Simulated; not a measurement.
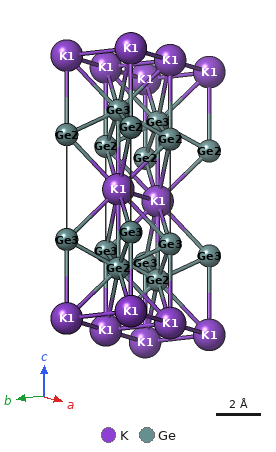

Crystalline KGe$_{2}$ (a generated structure, set up in I4/mmm), before the relaxation. The picture is a ball-and-stick view of the conventional cell (2 times the calculation's cell), repeated 2 × 1 × 1 with one cell outlined, seen from a free direction. Lengths and directions refer to the drawn axes.

Method: DFT PBE+D3(BJ), scalar-relativistic, plane waves, PAW.

Input
```yaml
crystal:
  lattice:
    - [-1.7224966611, 1.7224966611, 6.1273830119]
    - [1.7224966611, -1.7224966611, 6.1273830119]
    - [1.7224966611, 1.7224966611, -6.1273830119]
  atoms:
    - { symbol: K, position: [0.0, 0.0, 0.0] }
    - { symbol: Ge, position: [0.6997151971, 0.6997151971, 0.0] }
    - { symbol: Ge, position: [0.3002848029, 0.3002848029, 0.0] }
basis:
  ecutwfc: 420
kpoints:
  mp_grid: { grid: [18, 18, 18] }
hamiltonian:
  xc: pbe
  dispersion: d3bj
scf:
  occupations: { method: gaussian, width: 0.1 }
output:
  forces: true
  stress: true
  eigenvalues: true
relax:
  adjacent_minimum: "off"
  f_tol: 0.01
  max_steps: 80
  cell: { stress_tol: 0.05 }
```

Run as
```bash
dft run input.yaml --threads 1 --pin off --max-ram 2560MiB --backend cpu --events-out ev --progress --plain --runs-dir out
```

Question: Where does the relaxation end?

Answer: Over 6 accepted moves (8 points after the start) the energy falls by 10.0 meV per atom. Largest force component: 0.13 eV/Å at the start, 0.0059 eV/Å at the end. Pressure: 0.24 GPa at the start and 0.00 GPa at the end. The line search rejected the trial step at point 5 of the run, counted from 0. At 1 point the geometry stayed and the basis and grid were re-selected for the new cell (energy shift of less than 0.05 meV per atom at most each time). The largest moves relative to the cell, 0.060 Å, are those of Ge2 and Ge3. Ge3 goes along +c. K stays in place. The volume changes by −1.2 %, with a = b 3.445 → 3.337 Å (−3.1 %), c 12.255 → 12.907 Å (+5.3 %). Near-neighbour distances that change, for instance: K1–Ge2 3.680 → 3.935 Å, K1–K1 3.445 → 3.337 Å, Ge2–Ge3 2.730 → 2.753 Å. The space group stays I4/mmm (No. 139).

History of the run:

```
step  E − E(0), meV/atom  largest force component, eV/Å  pressure, GPa  volume, Å³/atom                      note
   0                0.00                         0.1253           0.24           24.240                          
   1               -2.31                         0.0372          -0.03           24.251                          
   2               -6.01                         0.3528          -0.81           24.194                          
   3               -6.99                         0.0770          -0.29           24.303                          
   4               -9.30                         0.0327          -0.11           24.070                          
   5               -1.50                         0.3155          -0.23           23.862                  rejected
   6               -9.97                         0.0110          -0.02           23.982                          
   7              -10.00                         0.0058          -0.01           23.961                          
   8              -10.02                         0.0059           0.00           23.961  same geometry, new basis
```

The structure at the end:

```
CELL_PARAMETERS angstrom
-1.66871 1.66871 6.45366
1.66871 -1.66871 6.45366
1.66871 1.66871 -6.45366
ATOMIC_POSITIONS crystal
K 0.00000 0.00000 0.00000
Ge 0.69510 0.69510 0.00000
Ge 0.30490 0.30490 0.00000
```

After the run, drawn alike:

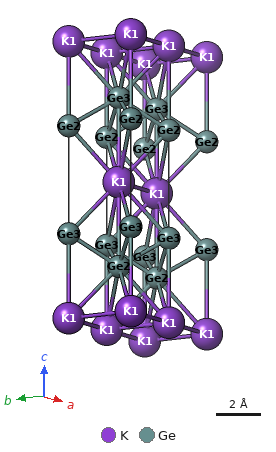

Timing: the PBE+D3(BJ) cell relaxation behind this (3 atoms in its input) took 13 min (wall time) on one thread of Arm Neoverse N1, with a peak memory of 0.85 GiB. The host was shared, so the time is rough. The program was a development build.
